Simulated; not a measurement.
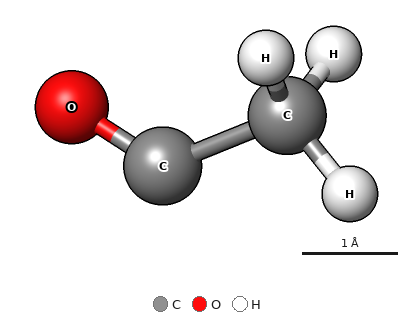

Figure 1. The structure as given in the input (ball-and-stick view, seen at a tilt). Bond lengths as drawn: C–C 1.53 Å, C–H 1.09 to 1.10 Å and C–O 1.21 Å.

# Saddle-point search of C$_{2}$H$_{3}$O

- system: C$_{2}$H$_{3}$O, multiplicity 2, SMILES C[C]=O
- method: B3LYP5/3-21G, UKS

The geometry was optimised with B3LYP5/3-21G.

### Input
```yaml
crystal:
  periodic: [false, false, false]
  atoms:
    - {symbol: C, position_ang: [-0.138242, 0.347595, -0.304173]}
    - {symbol: C, position_ang: [0.146168, -1.051245, 0.248967]}
    - {symbol: O, position_ang: [0.596140, -1.364773, 1.325302]}
    - {symbol: H, position_ang: [-0.853627, 0.856908, 0.355182]}
    - {symbol: H, position_ang: [0.793784, 0.928273, -0.311774]}
    - {symbol: H, position_ang: [-0.544123, 0.283141, -1.313503]}
basis:
  gaussian: {orbitals: 3-21G.json}
magnetization: {spin_polarized: true, initial_magnetization: 1}
hamiltonian: {xc: {name: B3LYP5}}
saddle:
  max_steps: 60
```

Run on 1 thread of Arm Neoverse V2, 24 GiB of memory available, shared host.

Launch command:
```bash
dft run molecule.yaml --threads 1 --pin off --max-ram 2610MiB --events-out events.jsonl --progress --plain --runs-dir runs
```

### What the program printed
```
Functional definition: B3LYP5
  name "B3LYP5"
  parameter a0 = 0.2
  parameter ax = 0.72
  parameter ac = 0.81
  exchange = (1 - a0 - ax)*slater_x + ax*b88_x + a0*exact_x
  correlation = (1 - ac)*vwn5_c + ac*lyp_c
432 factors; integrals over basis functions are off by at most 5.3e-4 eV
mean field evaluation 1: about -4140.0281 eV, gradient 2.7e1 eV
mean field evaluation 2: about -4135.8119 eV, gradient 4.3e1 eV
mean field evaluation 4: about -4142.7272 eV, gradient 1.5e0 eV
mean field evaluation 8: about -4142.7683 eV, gradient 5.0e-2 eV
mean field evaluation 16: about -4142.7683 eV, gradient 2.3e-5 eV
mean field -4142.76831758 eV, -152.2439276017 hartree, gradient 2.3e-5 eV, S^2 0.751815; 0 other end points of the search recorded, 0 dependent functions left out
the calculation of the forces begins
reference -4142.76846648 eV, -152.2439330737 hartree; 12, 11 occupied and 21, 22 virtual orbitals, 432 factors
saddle search: the rotation starts from a random direction (saddle.seed = 0)
these checks for a lower state are left out or cut short: stability, starts, cluster_reference, orbital_swaps, neighbouring_geometries, increment
432 factors; integrals over basis functions are off by at most 5.3e-4 eV
mean field -4142.76755274 eV, -152.2438994946 hartree, gradient 1.6e-6 eV, S^2 0.751818; 0 other end points of the search recorded, 0 dependent functions left out
[... from here on the field's lines of each further geometry are left out, up to the last ...]
saddle step   1: F+E_penalty+E_count = -4142.76831758 eV  max|allowed force component| = 4.803e-2 eV/Å  curvature = -0.4866 eV/Å²  mode residual = 9.24e-2 eV/Å²  Δτ_max = 0.0000 Å  (15 rotations, 24 force calls, 537 SCF iters)  cluster: 3 rotations left out, max|force component along them| = 9.782e-7 eV/Å
saddle search: the force at step 2 is within saddle.f_tol, and the search now checks the order of the point unasked, as it does wherever a lone molecule whose rigid rotations it leaves out would converge (saddle.isolated_cluster): at most 100 rotations across the mode and 202 force calls, two more next to a line or behind a second negative curvature, two more where it reads a positive, two for each turn that reads one and six more at each negative that it reads, and up to 22 at one that stands (24 where saddle.amplitude is under 0.005 Å), over each length that the point is read over (saddle.order_check: false declines the check)
saddle search: the rotation starts from a random direction (saddle.seed = 0)
the calculation of the forces begins
reference -4142.76861828 eV, -152.2439386522 hartree; 12, 11 occupied and 21, 22 virtual orbitals, 432 factors
432 factors; integrals over basis functions are off by at most 5.3e-4 eV
mean field evaluation 448: about -4142.7685 eV, gradient 4.7e-3 eV
mean field -4142.76851106 eV, -152.2439347121 hartree, gradient 2.0e-5 eV, S^2 0.751814; 1 other end points of the search recorded, 0 dependent functions left out
the calculation of the forces begins
reference -4142.76865993 eV, -152.2439401828 hartree; 12, 11 occupied and 21, 22 virtual orbitals, 432 factors
saddle step   2: F+E_penalty+E_count = -4142.76851106 eV  max|allowed force component| = 7.966e-4 eV/Å  curvature = -0.5539 eV/Å² (error put at 0.0078; -0.5616 at half of saddle.amplitude)  mode residual = 1.18e-1 eV/Å²  Δτ_max = 0.0054 Å  (1 rotations, 42 force calls, 777 SCF iters)  order check (unasked): positive, curvature across the mode = +3.3494 eV/Å²; +3.1121 less its residual, +3.1113 less it at half of saddle.amplitude; error put at 0.0008 (35 force calls)  cluster: 3 rotations left out, max|force component along them| = 1.451e-6 eV/Å
Total energy: -4142.76865993 eV, -152.2439401828 hartree
Atom 0 at    -0.137615     0.348529    -0.302526 Å, force     0.000015    -0.000316    -0.000029 eV/Å
Atom 1 at     0.146297    -1.048519     0.250296 Å, force    -0.000154    -0.000014     0.000416 eV/Å
Atom 2 at     0.596297    -1.370113     1.324478 Å, force    -0.000065     0.000398    -0.000795 eV/Å
Atom 3 at    -0.854716     0.859166     0.352973 Å, force    -0.000184     0.000049    -0.000014 eV/Å
Atom 4 at     0.792899     0.930471    -0.313856 Å, force     0.000199     0.000028     0.000093 eV/Å
Atom 5 at    -0.543062     0.280366    -1.311363 Å, force     0.000189    -0.000145     0.000329 eV/Å
Dipole moment:    -0.123679     0.422906    -0.260006 e Å
```

### Trajectory as extended XYZ (Å, eV, eV/Å), 2 frames, from step=1 to step=2
```
6
Properties=species:S:1:pos:R:3:forces:R:3 step=1 energy=-4142.76832
C    -0.1382    0.3476   -0.3042    0.0061   0.0009   0.0150
C     0.1462   -1.0512    0.2490   -0.0071   0.0480  -0.0120
O     0.5961   -1.3648    1.3253    0.0052  -0.0272   0.0098
H    -0.8536    0.8569    0.3552    0.0053  -0.0081  -0.0210
H     0.7938    0.9283   -0.3118   -0.0177  -0.0091  -0.0115
H    -0.5441    0.2831   -1.3135    0.0082  -0.0045   0.0198
6
Properties=species:S:1:pos:R:3:forces:R:3 step=2 energy=-4142.76851
C    -0.1376    0.3485   -0.3025    0.0000  -0.0003   0.0000
C     0.1463   -1.0485    0.2503   -0.0002   0.0000   0.0004
O     0.5963   -1.3701    1.3245   -0.0001   0.0004  -0.0008
H    -0.8547    0.8592    0.3530   -0.0002   0.0000   0.0000
H     0.7929    0.9305   -0.3139    0.0002   0.0000   0.0001
H    -0.5431    0.2804   -1.3114    0.0002  -0.0001   0.0003
```

### Summary

- outcome: converged
- total energy: −152.243940 hartree
- basis functions: 33
- largest force: 0.001 eV/Å
- ⟨S²⟩: 0.752
- dipole moment: 2.46 D
- wall time: 42 s
- peak memory: 0.093 GiB
